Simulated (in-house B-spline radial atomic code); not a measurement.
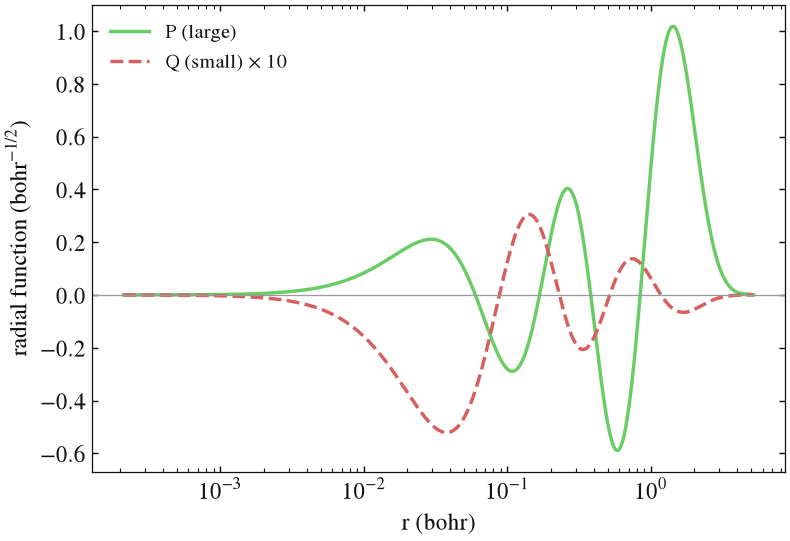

System: the americium ion Am¹⁰⁺, configuration [Xe] 4f14 5d10 5f3 6s2 6p2 (open shells shared over both j by 2j + 1). All numbers are computed, not measured: Dirac-Coulomb exchange-only LDA (Slater), spherical fractional occupations, Fermi nucleus, basis-set limit (an in-house B-spline radial code).

```
Z = 95
electrons = 85.0
configuration = [Xe] 4f14 5d10 5f3 6s2 6p2
hamiltonian = dirac
method = lda,
spin_polarised = False
nucleus = fermi
rms_radius = 5.9048
mass_number = 243
atomic_mass = 243.061379889
speed_of_light = 137.035999084
```

The plot shows the large and small radial components of one occupied spinor.

Q: Which spinor (n, l, j) is it?

Answer: It is 6p3/2. The spinor has κ = −2: the large component has l = 1 and 4 radial nodes (r = 0.0598, 0.167, 0.381 and 0.842 bohr), the small one has l = 2. The small component carries 0.032 % of the norm; ⟨r⟩ = 1.48 bohr and the eigenvalue is −144.6 eV. The nodes of P give n − l − 1 and its extent picks the shell; Q has as many nodes as P for κ < 0 and one more for κ > 0.

The run behind this took 3.6 s of wall time on one thread (processor not recorded).
